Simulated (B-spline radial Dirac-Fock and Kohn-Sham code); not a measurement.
Roentgenium (Z = 111). Method: a Dirac–Hartree–Slater potential of the neutral atom, no hole, surface-current nucleus (computed with a radial B-spline solver).

Before looking at the plot, say what to expect. Its caption: Internal conversion coefficients by shell for magnetic multipoles at a transition energy of 111 keV (K and L shells).

The shells shown sum to 19.8 (M1), 209 (M2), 2850 (M3), 35200 (M4), 374000 (M5). The largest bar is L1 for M1, L1 for M2, L3 for M3, L3 for M4, L3 for M5. The K shell is closed at this energy.

The computed plot:

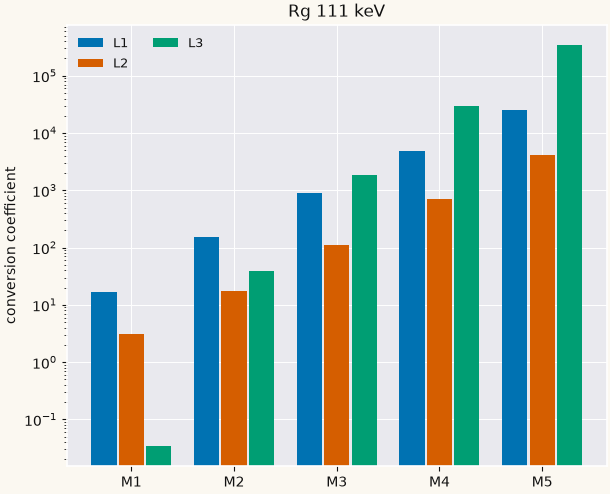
